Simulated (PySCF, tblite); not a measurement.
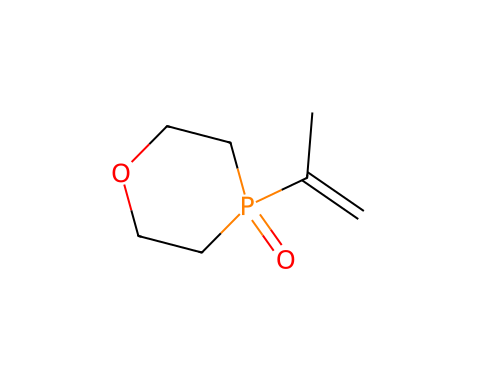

A structural formula.

Write the SMILES.

C=C(C)P1(=O)CCOCC1

What is the molecular formula?

C7H13O2P.

An optimisation with GFN2-xTB gave a structure of which point group?

Cs. Other conformers may differ.

The parts below concern this one geometry. Atoms keep their numbers from picture to picture. The geometry was computed by an optimisation with GFN2-xTB. A GFN2-xTB frequency run at this geometry shows a minimum.

Geometry

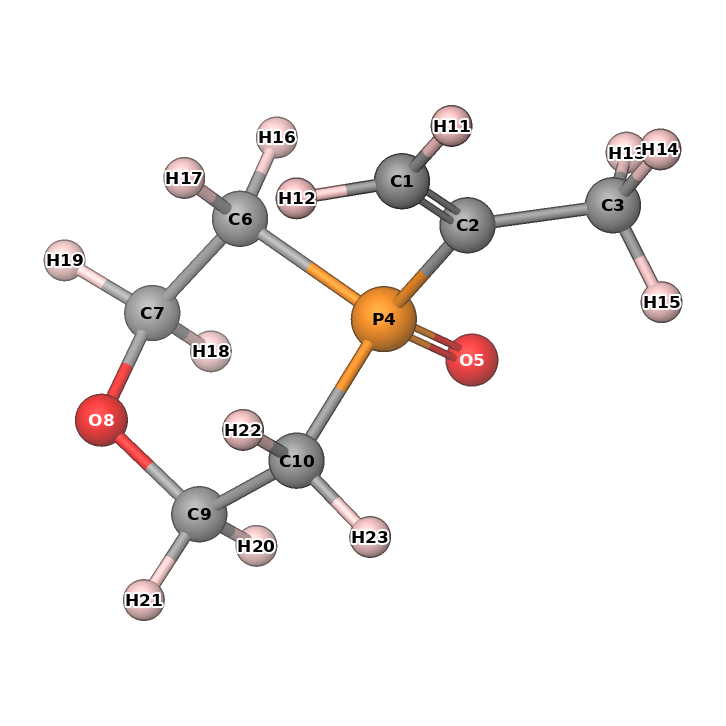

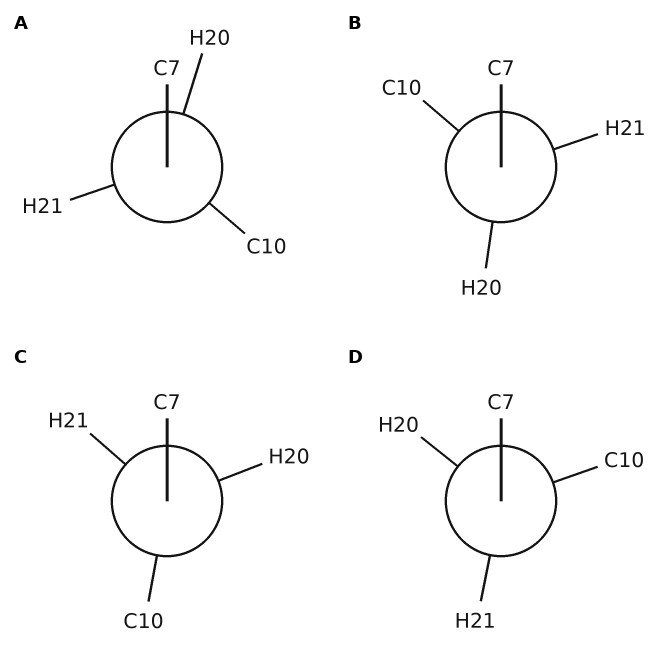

Depth is shown by fading: the farther an atom, the more it takes the colour of the background. Bonds that would overlap in a projection are set slightly apart. A GFN2-xTB frequency run at this geometry shows a minimum.

Which Newman projection shows the view along O8–C9, with O8 in front?

D. The torsion angle C7–O8–C9–C10 is 70°, synclinal (gauche).

NMR shielding

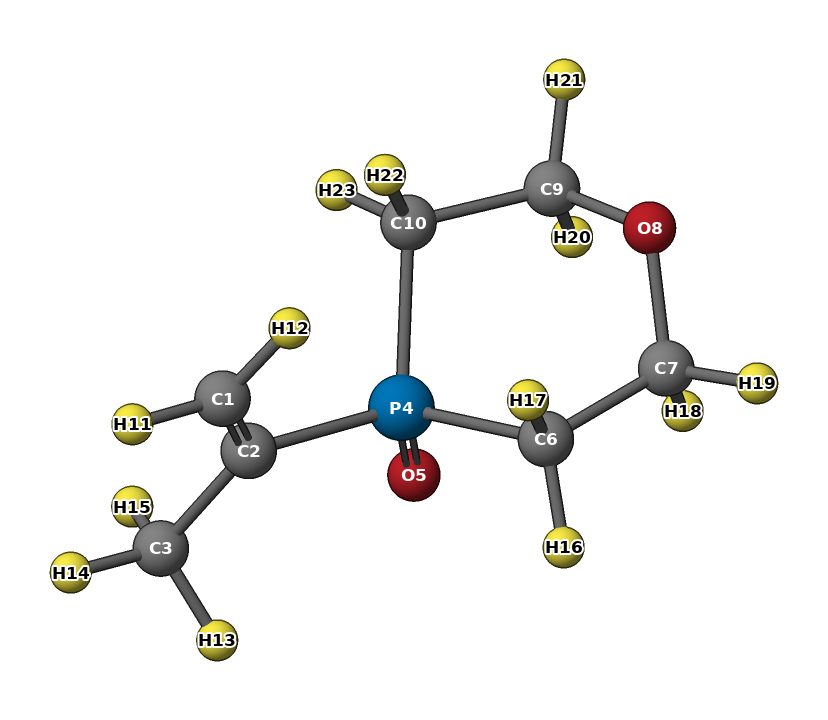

The questions are on isotropic NMR shieldings of the H atoms. A GFN2-xTB frequency run at this geometry shows a minimum. Method: GIAO PBE0/pcSseg-1 NMR shielding, non-relativistic, gas phase (PySCF 2.14.0).

Give the isotropic NMR shieldings of the H atoms atom by atom.

| atom | σ (ppm) |
| --- | --- |
| H11 | 25.71 |
| H12 | 26.35 |
| H13 | 29.28 |
| H14 | 29.87 |
| H15 | 29.28 |
| H16 | 30.21 |
| H17 | 30.08 |
| H18 | 27.47 |
| H19 | 27.34 |
| H20 | 27.47 |
| H21 | 27.34 |
| H22 | 30.08 |
| H23 | 30.21 |

Ring current

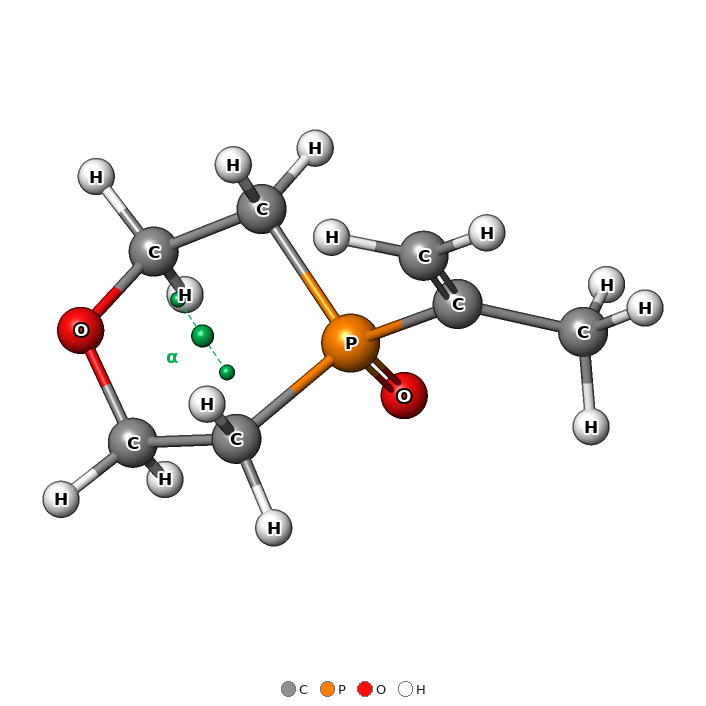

The small points mark where nucleus-independent chemical shifts (NICS) were computed: at the centre of each lettered ring and 1 Å above and below it. A GFN2-xTB frequency run at this geometry shows a minimum. Level of theory: GIAO PBE0/pcSseg-1 NMR shielding, non-relativistic, gas phase (PySCF 2.14.0).

Give NICS(0), NICS(1) and the out-of-plane component NICS(1)zz for each ring (means of the two sides).

```csv
ring,members,NICS(0),NICS(1),NICS(1)zz
α,C4OP,−1.4,−1.3,3.7
```

Values in ppm.

What do the values say about the ring currents?

Ring α: weak, as in a non-aromatic ring. NICS is one index among several.

Electronic properties

A GFN2-xTB frequency run at this geometry shows a minimum. Level of theory: PBE0/pcSseg-1, gas phase (PySCF 2.14.0).

Give the HOMO energy (Kohn–Sham orbital) at this level.

−7.43 eV.

Estimate the dipole moment.

2.91 D.

Estimate the HOMO–LUMO gap.

6.83 eV.

Charges

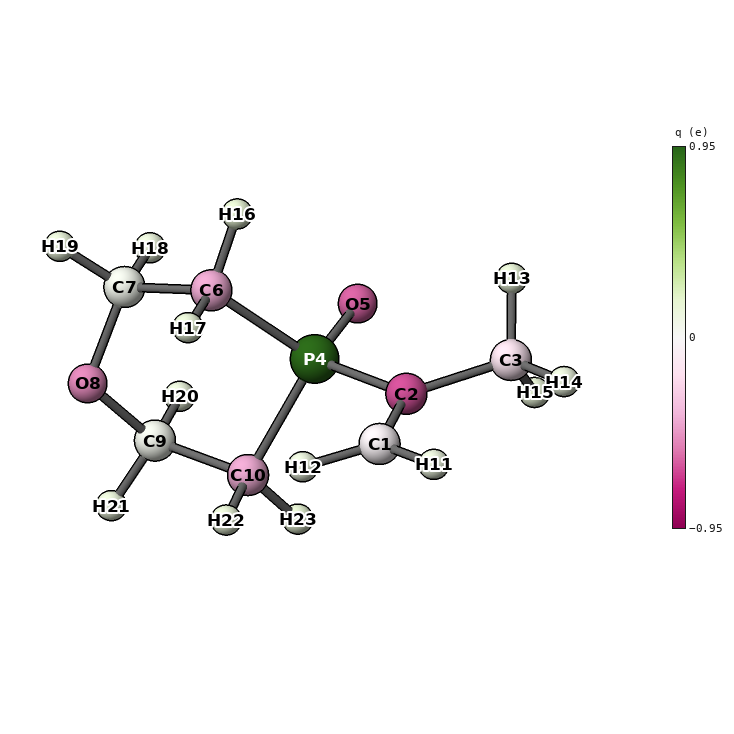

Atoms are coloured by their Mulliken charges. A GFN2-xTB frequency run at this geometry shows a minimum. Level of theory: PBE0/pcSseg-1, gas phase (PySCF 2.14.0).

Which atom carries the highest charge (most positive or least negative)?

P4 (0.92 e).

And the lowest?

C2 (−0.64 e).

List the Mulliken charges.

```
atom  value (e)
  C1      −0.04
  C2      −0.64
  C3      −0.15
  P4       0.92
  O5      −0.61
  C6      −0.41
  C7       0.05
  O8      −0.51
  C9       0.05
 C10      −0.41
 H11       0.12
 H12       0.11
 H13       0.14
 H14       0.11
 H15       0.14
 H16       0.16
 H17       0.15
 H18       0.12
 H19       0.13
 H20       0.12
 H21       0.13
 H22       0.15
 H23       0.16
```

Mulliken values depend strongly on the basis set and can even reverse the polarity of a bond. The geometry is semi-empirical. Around P such bond lengths and angles can be off by a tenth of an ångström or more and by several degrees, and values that hang on the shape move with them.

One of the runs behind this, the PBE0/pcSseg-1 NMR shielding run (23 atoms in its input), took 2.6 min of wall time on one thread (processor not recorded).
